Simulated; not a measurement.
# Bi₂Se₃ quintuple layer, 1 layers: how its atoms lie

Bi₂Se₃ quintuple layer, 1 layers; a = 4.190 Å in the plane. The atoms were relaxed with PBE with D3(BJ) dispersion.

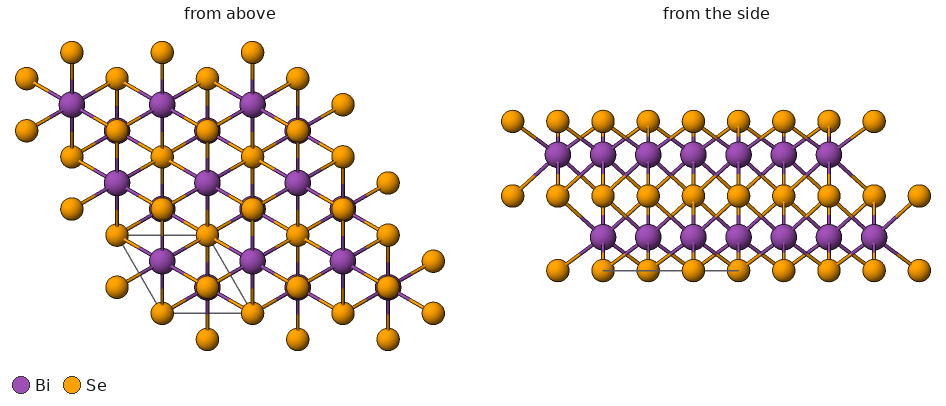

From bottom to top the planes hold Se, Bi, Se, Bi, Se, and the layer measures 6.92 Å from the lowest to the highest nuclei. Around each Bi lie six Se, at the corners of a distorted octahedron, 2.87–3.08 Å away. Seen from above, the upper and lower neighbours of Bi show at different places, turned by about 60°, which tells the octahedron from a prism.

Run time: 39 s on 4 threads of Arm Neoverse V1, shared host (relaxation of atoms, PBE-D3(BJ), Bi2Se3, 5 atoms, k-mesh 12×12×1, cutoff 420 eV).
